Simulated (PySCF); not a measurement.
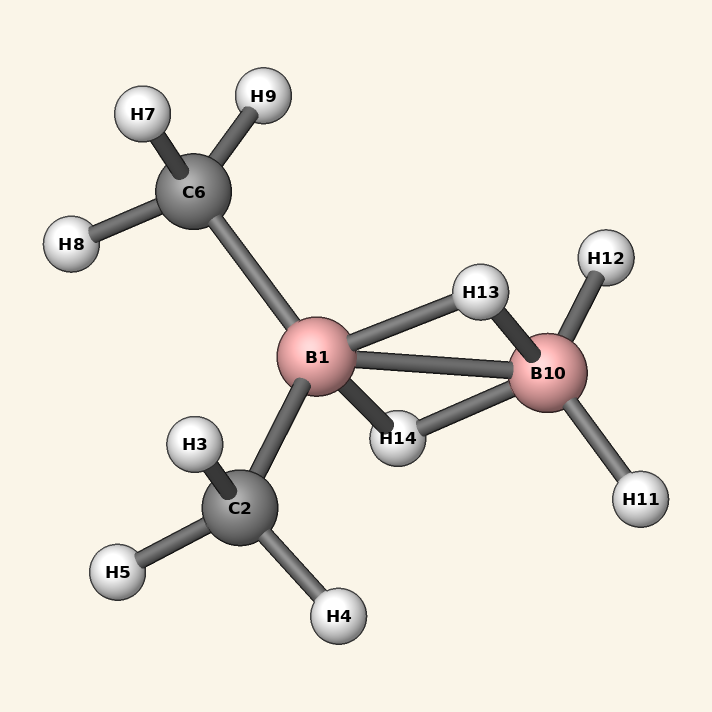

The questions are on isotropic NMR shieldings of the B atoms. The computed structure is the end point of a PBE0-D3(BJ)/def2-SVP optimisation. No frequency run is at hand to confirm it as a minimum. Level of theory: GIAO PBE0/pcSseg-1 NMR shielding, non-relativistic, gas phase (PySCF 2.14.0).

List the isotropic NMR shieldings of the B atoms.

```
atom  σ (ppm)
  B1     62.9
 B10     97.0
```

Timing: the PBE0/pcSseg-1 NMR shielding run behind this (14 atoms in its input) took 20 s (wall time) on one thread of Intel Xeon at 2.7 GHz, with a peak memory of 0.59 GiB. The host was shared with other jobs, which can slow a run.
